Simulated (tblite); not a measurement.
Geometry relaxation, with input and output: C$_{5}$H$_{5}$F$_{3}$Si (part 1 of 3)

C$_{5}$H$_{5}$F$_{3}$Si, computed with GFN2-xTB geometry optimisation, gas phase (tblite 0.8.0).

It belongs to a series of runs on one base structure; here: constitutional isomer.

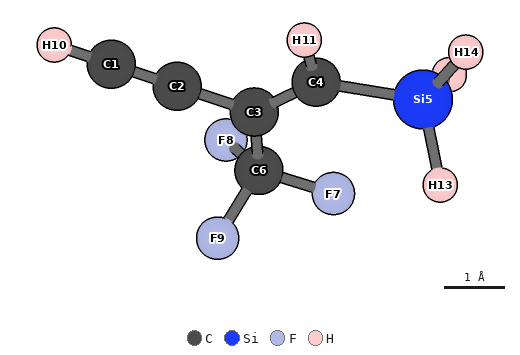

Figure 1. The input geometry (ball-and-stick view, seen at a tilt; atoms are numbered from 1 in the order of the input). Bond lengths as drawn: C–C 1.22 to 1.53 Å, C–F 1.35 to 1.36 Å, C–H 1.05 to 1.10 Å, C–Si 1.83 Å and H–Si 1.47 to 1.49 Å.

### Input file
```
{"job": {"kind": "relax", "xc": "GFN2-xTB", "basis": "xTB"}, "charge": 0, "multiplicity": 1}
C      2.890500    -1.266100     0.152900
C      1.811100    -0.720100     0.020000
C      0.550700    -0.084300    -0.115100
C     -0.457300    -0.537900     0.657500
Si    -2.202000    -0.006500     0.787300
C      0.467700     1.042200    -1.141000
F     -0.751100     1.623100    -1.246000
F      0.800100     0.611600    -2.380900
F      1.345400     2.041900    -0.836600
H      3.824300    -1.741400     0.267100
H     -0.259200    -1.363900     1.352700
H     -2.866300    -0.188400    -0.532200
H     -2.258100     1.419500     1.201000
H     -2.896400    -0.830400     1.791200
```

The first line tells a small driver script what to run in tblite; the rest is the geometry in Å.

Machine: 1 CPU thread, shared host.

Launched with:
```bash
OMP_NUM_THREADS=1 python <driver script> task.json out
```

### What the program printed
```
step      E/eV     max force
  0    -791.40687    2.086
  1    -791.43839    3.905
  2    -791.50841    1.365
  3    -791.53238    0.674
  4    -791.54580    0.330
  5    -791.55806    0.325
  6    -791.56426    0.209
  7    -791.56876    0.164
  8    -791.57151    0.149
  9    -791.57307    0.111
 10    -791.57427    0.102
 11    -791.57586    0.127
 12    -791.57784    0.124
 13    -791.57969    0.107
 14    -791.58107    0.089
 15    -791.58232    0.107
 16    -791.58371    0.097
 17    -791.58497    0.095
 18    -791.58583    0.066
 19    -791.58642    0.069
 20    -791.58704    0.080
 21    -791.58778    0.099
 22    -791.58845    0.078
 23    -791.58891    0.059
 24    -791.58933    0.089
 25    -791.58993    0.102
 26    -791.59082    0.113
 27    -791.59189    0.105
 28    -791.59281    0.070
 29    -791.59335    0.050
 30    -791.59362    0.061
 31    -791.59384    0.054
 32    -791.59405    0.037
 33    -791.59423    0.037
 34    -791.59436    0.029
 35    -791.59445    0.027
 36    -791.59452    0.019
 37    -791.59458    0.017
 38    -791.59463    0.019
 39    -791.59468    0.019
 40    -791.59476    0.022
 41    -791.59485    0.024
 42    -791.59492    0.019
 43    -791.59496    0.014
 44    -791.59499    0.014
 45    -791.59501    0.016
 46    -791.59504    0.021
 47    -791.59508    0.026
 48    -791.59512    0.019
 49    -791.59513    0.006
```

### Trajectory as extended XYZ (Å, eV, eV/Å), 50 frames, from step=0 to step=49
```
14
Properties=species:S:1:pos:R:3:forces:R:3 step=0 energy=-791.40687
C     2.8905   -1.2661    0.1529   -1.3050   0.6990  -0.1990
C     1.8111   -0.7201    0.0200    1.5420  -0.3780  -0.1430
C     0.5507   -0.0843   -0.1151   -0.3070  -0.4610   0.4240
C    -0.4573   -0.5379    0.6575    1.0770  -0.2980  -0.0740
Si   -2.2020   -0.0065    0.7873   -1.7850   1.0150  -0.3680
C     0.4677    1.0422   -1.1410    0.1670   0.0010   0.2350
F    -0.7511    1.6231   -1.2460    0.5890  -0.3610   0.1230
F     0.8001    0.6116   -2.3809   -0.1560   0.1830   0.4500
F     1.3454    2.0419   -0.8366   -0.4870  -0.4750  -0.1870
H     3.8243   -1.7414    0.2671   -0.1970   0.0700  -0.0040
H    -0.2592   -1.3639    1.3527    0.4590   0.3180  -0.4540
H    -2.8663   -0.1884   -0.5322    0.1900   0.0360   0.3820
H    -2.2581    1.4195    1.2010    0.0270  -0.3870  -0.0920
H    -2.8964   -0.8304    1.7912    0.1840   0.0380  -0.0930
14
Properties=species:S:1:pos:R:3:forces:R:3 step=1 energy=-791.43839
C     2.8718   -1.2561    0.1501    3.4740  -1.7370   0.4010
C     1.8331   -0.7255    0.0180   -3.1710   1.9630  -0.6830
C     0.5464   -0.0909   -0.1090    0.8030  -0.2490  -0.1270
C    -0.4419   -0.5421    0.6564   -0.5350  -0.0320   0.2410
Si   -2.2275    0.0080    0.7821   -0.5580   0.4320  -0.2440
C     0.4701    1.0422   -1.1376    0.1250  -0.3470   0.3770
F    -0.7427    1.6180   -1.2443    0.2540  -0.2280   0.1290
F     0.7979    0.6142   -2.3745   -0.0780   0.0560   0.2450
F     1.3384    2.0351   -0.8393   -0.2200  -0.2250  -0.0550
H     3.8215   -1.7404    0.2670   -0.7190   0.3470  -0.0770
H    -0.2526   -1.3594    1.3462    0.4750   0.0720  -0.2330
H    -2.8635   -0.1878   -0.5268    0.0320   0.0190   0.1180
H    -2.2578    1.4140    1.1997   -0.0130  -0.1030  -0.0220
H    -2.8938   -0.8298    1.7899    0.1300   0.0330  -0.0700
14
Properties=species:S:1:pos:R:3:forces:R:3 step=2 energy=-791.50841
C     2.8881   -1.2638    0.1515   -0.8480   0.4770  -0.1490
C     1.8217   -0.7127    0.0108    0.9160  -0.1790  -0.1310
C     0.5501   -0.0975   -0.1059    0.4940   0.1860  -0.3780
C    -0.4358   -0.5453    0.6577   -1.3190   0.2450   0.2520
Si   -2.2498    0.0216    0.7764    0.2530  -0.0490  -0.0540
C     0.4728    1.0393   -1.1321    0.0400  -0.5030   0.3560
F    -0.7348    1.6125   -1.2420   -0.0370  -0.1340   0.1530
F     0.7957    0.6165   -2.3680   -0.0080  -0.0690   0.0570
F     1.3318    2.0286   -0.8416    0.0370   0.0130   0.0780
H     3.8135   -1.7368    0.2663    0.1050  -0.0630   0.0170
H    -0.2441   -1.3557    1.3398    0.4510  -0.1480  -0.0230
H    -2.8614   -0.1873   -0.5220   -0.1260  -0.0040  -0.1660
H    -2.2576    1.4094    1.1986   -0.0430   0.1880   0.0510
H    -2.8909   -0.8292    1.7884    0.0860   0.0410  -0.0630
14
Properties=species:S:1:pos:R:3:forces:R:3 step=3 energy=-791.53238
C     2.8858   -1.2620    0.1506   -0.2670   0.1790  -0.0750
C     1.8254   -0.7105    0.0078    0.4170   0.0180  -0.1440
C     0.5576   -0.0958   -0.1107   -0.5240  -0.2180   0.3640
C    -0.4526   -0.5425    0.6612    0.0700   0.3300  -0.3230
Si   -2.2478    0.0218    0.7753   -0.0430   0.0570  -0.0410
C     0.4735    1.0326   -1.1272    0.0420  -0.2100   0.1380
F    -0.7347    1.6105   -1.2399    0.0310  -0.1990   0.1860
F     0.7954    0.6158   -2.3669   -0.0100  -0.0740   0.0780
F     1.3318    2.0283   -0.8407    0.0020  -0.0440   0.0740
H     3.8133   -1.7368    0.2664    0.0190  -0.0160   0.0040
H    -0.2378   -1.3573    1.3391    0.3390  -0.0230  -0.0980
H    -2.8628   -0.1873   -0.5238   -0.1110   0.0040  -0.1350
H    -2.2581    1.4114    1.1991   -0.0440   0.1520   0.0360
H    -2.8896   -0.8287    1.7875    0.0800   0.0440  -0.0640
14
Properties=species:S:1:pos:R:3:forces:R:3 step=4 energy=-791.54580
C     2.8847   -1.2605    0.1496    0.0880  -0.0090  -0.0250
C     1.8299   -0.7070    0.0034   -0.0650   0.1730  -0.1250
C     0.5537   -0.0991   -0.1069   -0.1970  -0.0930   0.1450
C    -0.4579   -0.5368    0.6580    0.1260  -0.0400  -0.0050
Si   -2.2499    0.0242    0.7736   -0.0970   0.0860  -0.0440
C     0.4747    1.0264   -1.1225    0.0090  -0.0580   0.0420
F    -0.7334    1.6061   -1.2361    0.0120  -0.1990   0.1900
F     0.7949    0.6146   -2.3646    0.0010  -0.1040   0.0950
F     1.3311    2.0268   -0.8396   -0.0030  -0.0940   0.0950
H     3.8123   -1.7365    0.2663    0.0040   0.0050  -0.0090
H    -0.2293   -1.3579    1.3366    0.2080   0.1490  -0.2080
H    -2.8648   -0.1872   -0.5260   -0.1060   0.0100  -0.1220
H    -2.2590    1.4140    1.1998   -0.0470   0.1370   0.0270
H    -2.8876   -0.8277    1.7860    0.0690   0.0370  -0.0550
14
Properties=species:S:1:pos:R:3:forces:R:3 step=5 energy=-791.55806
C     2.8840   -1.2583    0.1476    0.2160  -0.0800  -0.0030
C     1.8347   -0.6992   -0.0046   -0.2850   0.1520  -0.0380
C     0.5495   -0.1040   -0.1022    0.0490   0.0530  -0.0550
C    -0.4635   -0.5337    0.6576    0.1130  -0.1610   0.1020
Si   -2.2575    0.0308    0.7699    0.0070   0.0440  -0.0380
C     0.4765    1.0178   -1.1154   -0.0380   0.0610  -0.0380
F    -0.7307    1.5964   -1.2275   -0.0930  -0.1460   0.1730
F     0.7941    0.6115   -2.3589    0.0250  -0.1490   0.0570
F     1.3293    2.0221   -0.8365    0.0400  -0.0900   0.1290
H     3.8107   -1.7358    0.2660    0.0140   0.0190  -0.0240
H    -0.2144   -1.3544    1.3283    0.0760   0.1170  -0.1300
H    -2.8689   -0.1868   -0.5302   -0.1080   0.0210  -0.1190
H    -2.2609    1.4190    1.2009   -0.0540   0.1360   0.0170
H    -2.8835   -0.8258    1.7831    0.0370   0.0250  -0.0330
14
Properties=species:S:1:pos:R:3:forces:R:3 step=6 energy=-791.56426
C     2.8841   -1.2566    0.1459    0.1150  -0.0280  -0.0150
C     1.8361   -0.6934   -0.0098   -0.1790   0.0220   0.0400
C     0.5474   -0.1059   -0.1003    0.1250   0.0990  -0.1140
C    -0.4658   -0.5334    0.6582    0.0950  -0.1200   0.0670
Si   -2.2614    0.0353    0.7669    0.0600   0.0380  -0.0570
C     0.4769    1.0131   -1.1114   -0.0500   0.0910  -0.0520
F    -0.7309    1.5880   -1.2192   -0.1360  -0.0900   0.1310
F     0.7941    0.6068   -2.3547    0.0230  -0.1380   0.0340
F     1.3291    2.0178   -0.8323    0.0420  -0.0760   0.1200
H     3.8104   -1.7352    0.2654    0.0080   0.0330  -0.0340
H    -0.2036   -1.3511    1.3216    0.0160   0.0240  -0.0220
H    -2.8735   -0.1862   -0.5350   -0.0830   0.0340  -0.0710
H    -2.2631    1.4246    1.2019   -0.0540   0.0910  -0.0040
H    -2.8803   -0.8242    1.7807    0.0180   0.0190  -0.0220
14
Properties=species:S:1:pos:R:3:forces:R:3 step=7 energy=-791.56876
C     2.8844   -1.2549    0.1441    0.0080   0.0270  -0.0290
C     1.8360   -0.6899   -0.0127   -0.0270  -0.0830   0.0830
C     0.5469   -0.1057   -0.1003    0.1180   0.0730  -0.0870
C    -0.4656   -0.5342    0.6587    0.0660  -0.0290  -0.0060
Si   -2.2625    0.0392    0.7636    0.0770   0.0390  -0.0710
C     0.4762    1.0111   -1.1093   -0.0420   0.0550  -0.0240
F    -0.7340    1.5800   -1.2104   -0.1240  -0.0340   0.0710
F     0.7945    0.6006   -2.3509    0.0020  -0.0840   0.0210
F     1.3299    2.0134   -0.8268    0.0160  -0.0470   0.0780
H     3.8105   -1.7343    0.2643   -0.0020   0.0430  -0.0400
H    -0.1950   -1.3489    1.3167   -0.0110  -0.0620   0.0660
H    -2.8786   -0.1850   -0.5401   -0.0460   0.0490  -0.0080
H    -2.2658    1.4307    1.2025   -0.0490   0.0280  -0.0300
H    -2.8776   -0.8226    1.7784    0.0120   0.0260  -0.0270
14
Properties=species:S:1:pos:R:3:forces:R:3 step=8 energy=-791.57151
C     2.8849   -1.2533    0.1424   -0.0330   0.0470  -0.0320
C     1.8352   -0.6895   -0.0127    0.0610  -0.1110   0.0790
C     0.5480   -0.1043   -0.1015    0.0650   0.0100  -0.0170
C    -0.4634   -0.5350    0.6585    0.0350   0.0190  -0.0370
Si   -2.2611    0.0420    0.7603    0.0660   0.0340  -0.0630
C     0.4749    1.0111   -1.1088   -0.0260  -0.0030   0.0160
F    -0.7385    1.5745   -1.2037   -0.0670  -0.0030   0.0210
F     0.7948    0.5951   -2.3484   -0.0260  -0.0180   0.0170
F     1.3308    2.0099   -0.8218   -0.0190  -0.0150   0.0270
H     3.8107   -1.7329    0.2629    0.0030   0.0390  -0.0390
H    -0.1902   -1.3488    1.3151   -0.0220  -0.0800   0.0860
H    -2.8827   -0.1832   -0.5435   -0.0160   0.0580   0.0350
H    -2.2684    1.4351    1.2024   -0.0410  -0.0180  -0.0480
H    -2.8758   -0.8211    1.7765    0.0200   0.0400  -0.0430
14
Properties=species:S:1:pos:R:3:forces:R:3 step=9 energy=-791.57307
C     2.8857   -1.2522    0.1410   -0.0110   0.0330  -0.0270
C     1.8346   -0.6911   -0.0109    0.0640  -0.0770   0.0490
C     0.5498   -0.1033   -0.1024    0.0120  -0.0420   0.0400
C    -0.4609   -0.5356    0.6579    0.0060   0.0150  -0.0190
Si   -2.2587    0.0438    0.7576    0.0480   0.0210  -0.0420
C     0.4736    1.0115   -1.1086   -0.0110  -0.0420   0.0410
F    -0.7423    1.5717   -1.1998   -0.0070   0.0030  -0.0050
F     0.7945    0.5918   -2.3469   -0.0450   0.0270   0.0150
F     1.3311    2.0079   -0.8185   -0.0450   0.0080  -0.0080
H     3.8110   -1.7314    0.2613    0.0220   0.0250  -0.0330
H    -0.1887   -1.3501    1.3159   -0.0270  -0.0490   0.0580
H    -2.8851   -0.1812   -0.5447   -0.0020   0.0580   0.0430
H    -2.2707    1.4372    1.2013   -0.0320  -0.0320  -0.0550
H    -2.8745   -0.8195    1.7746    0.0300   0.0500  -0.0560
14
Properties=species:S:1:pos:R:3:forces:R:3 step=10 energy=-791.57427
C     2.8869   -1.2512    0.1397    0.0320   0.0080  -0.0180
C     1.8344   -0.6935   -0.0087    0.0310  -0.0260   0.0170
C     0.5516   -0.1033   -0.1025   -0.0260  -0.0690   0.0700
C    -0.4588   -0.5363    0.6575   -0.0160  -0.0110   0.0160
Si   -2.2560    0.0453    0.7549    0.0290   0.0070  -0.0190
C     0.4724    1.0113   -1.1079   -0.0010  -0.0560   0.0490
F    -0.7451    1.5700   -1.1974    0.0340  -0.0040  -0.0120
F     0.7934    0.5901   -2.3456   -0.0540   0.0480   0.0110
F     1.3304    2.0067   -0.8165   -0.0580   0.0210  -0.0250
H     3.8117   -1.7298    0.2595    0.0480   0.0090  -0.0280
H    -0.1887   -1.3517    1.3176   -0.0320  -0.0110   0.0230
H    -2.8869   -0.1786   -0.5446    0.0010   0.0540   0.0290
H    -2.2728    1.4379    1.1994   -0.0230  -0.0220  -0.0530
H    -2.8730   -0.8174    1.7722    0.0350   0.0510  -0.0590
14
Properties=species:S:1:pos:R:3:forces:R:3 step=11 energy=-791.57586
C     2.8893   -1.2499    0.1376    0.0830  -0.0230  -0.0070
C     1.8345   -0.6968   -0.0055   -0.0120   0.0320  -0.0190
C     0.5538   -0.1046   -0.1014   -0.0540  -0.0800   0.0820
C    -0.4567   -0.5376    0.6576   -0.0370  -0.0450   0.0600
Si   -2.2520    0.0476    0.7510    0.0020  -0.0070   0.0090
C     0.4707    1.0098   -1.1059    0.0060  -0.0520   0.0440
F    -0.7481    1.5675   -1.1942    0.0630  -0.0160  -0.0070
F     0.7909    0.5888   -2.3437   -0.0530   0.0540   0.0030
F     1.3282    2.0054   -0.8143   -0.0600   0.0310  -0.0330
H     3.8136   -1.7276    0.2566    0.0780  -0.0090  -0.0220
H    -0.1892   -1.3539    1.3202   -0.0380   0.0270  -0.0110
H    -2.8891   -0.1740   -0.5440    0.0010   0.0460  -0.0040
H    -2.2761    1.4385    1.1959   -0.0090   0.0040  -0.0460
H    -2.8704   -0.8136    1.7679    0.0310   0.0390  -0.0480
14
Properties=species:S:1:pos:R:3:forces:R:3 step=12 energy=-791.57784
C     2.8935   -1.2481    0.1344    0.1130  -0.0450   0.0030
C     1.8354   -0.7009   -0.0017   -0.0360   0.0710  -0.0450
C     0.5558   -0.1079   -0.0985   -0.0610  -0.0680   0.0670
C    -0.4551   -0.5401    0.6590   -0.0480  -0.0700   0.0900
Si   -2.2469    0.0510    0.7456   -0.0330  -0.0130   0.0310
C     0.4688    1.0066   -1.1020    0.0100  -0.0280   0.0240
F    -0.7509    1.5633   -1.1897    0.0640  -0.0270   0.0070
F     0.7864    0.5878   -2.3408   -0.0400   0.0410  -0.0080
F     1.3240    2.0041   -0.8117   -0.0470   0.0340  -0.0280
H     3.8178   -1.7247    0.2522    0.1010  -0.0210  -0.0190
H    -0.1900   -1.3565    1.3233   -0.0470   0.0410  -0.0240
H    -2.8924   -0.1669   -0.5435    0.0010   0.0330  -0.0480
H    -2.2808    1.4396    1.1902    0.0110   0.0420  -0.0340
H    -2.8662   -0.8078    1.7611    0.0130   0.0100  -0.0150
14
Properties=species:S:1:pos:R:3:forces:R:3 step=13 energy=-791.57969
C     2.8987   -1.2463    0.1310    0.0970  -0.0430   0.0060
C     1.8371   -0.7041    0.0011   -0.0200   0.0680  -0.0480
C     0.5569   -0.1125   -0.0943   -0.0360  -0.0380   0.0310
C    -0.4547   -0.5434    0.6617   -0.0390  -0.0610   0.0790
Si   -2.2428    0.0547    0.7404   -0.0630  -0.0060   0.0340
C     0.4670    1.0023   -1.0973    0.0080   0.0010   0.0000
F    -0.7528    1.5582   -1.1846    0.0300  -0.0290   0.0240
F     0.7810    0.5873   -2.3378   -0.0170   0.0140  -0.0160
F     1.3188    2.0032   -0.8095   -0.0230   0.0260  -0.0120
H     3.8238   -1.7221    0.2473    0.0970  -0.0170  -0.0210
H    -0.1909   -1.3589    1.3262   -0.0530   0.0200  -0.0030
H    -2.8958   -0.1589   -0.5440    0.0060   0.0200  -0.0800
H    -2.2855    1.4418    1.1838    0.0290   0.0710  -0.0230
H    -2.8615   -0.8016    1.7538   -0.0160  -0.0270   0.0280
14
Properties=species:S:1:pos:R:3:forces:R:3 step=14 energy=-791.58107
C     2.9034   -1.2453    0.1284    0.0510  -0.0240   0.0050
C     1.8392   -0.7056    0.0023    0.0190   0.0320  -0.0320
C     0.5570   -0.1168   -0.0906    0.0040  -0.0080  -0.0030
C    -0.4556   -0.5463    0.6648   -0.0180  -0.0250   0.0370
Si   -2.2413    0.0575    0.7369   -0.0740   0.0070   0.0210
C     0.4659    0.9988   -1.0935    0.0010   0.0160  -0.0140
F    -0.7536    1.5538   -1.1802   -0.0150  -0.0220   0.0350
F     0.7768    0.5872   -2.3357    0.0040  -0.0100  -0.0160
F     1.3145    2.0029   -0.8080    0.0010   0.0120   0.0050
H     3.8300   -1.7204    0.2432    0.0690   0.0010  -0.0270
H    -0.1922   -1.3606    1.3284   -0.0550  -0.0180   0.0330
H    -2.8981   -0.1527   -0.5459    0.0140   0.0130  -0.0840
H    -2.2883    1.4447    1.1786    0.0390   0.0760  -0.0190
H    -2.8583   -0.7976    1.7491   -0.0410  -0.0510   0.0600
14
Properties=species:S:1:pos:R:3:forces:R:3 step=15 energy=-791.58232
C     2.9078   -1.2449    0.1264   -0.0040   0.0020   0.0000
C     1.8419   -0.7062    0.0024    0.0590  -0.0120  -0.0090
C     0.5568   -0.1206   -0.0874    0.0390   0.0130  -0.0260
C    -0.4568   -0.5490    0.6679    0.0050   0.0170  -0.0140
Si   -2.2418    0.0599    0.7347   -0.0650   0.0160   0.0060
C     0.4651    0.9961   -1.0906   -0.0060   0.0170  -0.0160
F    -0.7543    1.5499   -1.1760   -0.0510  -0.0130   0.0380
F     0.7734    0.5871   -2.3344    0.0180  -0.0250  -0.0060
F     1.3110    2.0030   -0.8069    0.0160  -0.0050   0.0160
H     3.8364   -1.7191    0.2395    0.0310   0.0230  -0.0330
H    -0.1942   -1.3623    1.3308   -0.0540  -0.0460   0.0590
H    -2.8996   -0.1475   -0.5492    0.0260   0.0100  -0.0670
H    -2.2897    1.4486    1.1741    0.0440   0.0610  -0.0180
H    -2.8567   -0.7955    1.7466   -0.0570  -0.0570   0.0710
```

Time and hardware: the GFN2-xTB geometry optimisation behind this (14 atoms in its input) needed 1.4 s on one thread of Intel Xeon at 2.5 GHz, with a peak memory of 0.18 GiB. The machine was shared with other jobs.
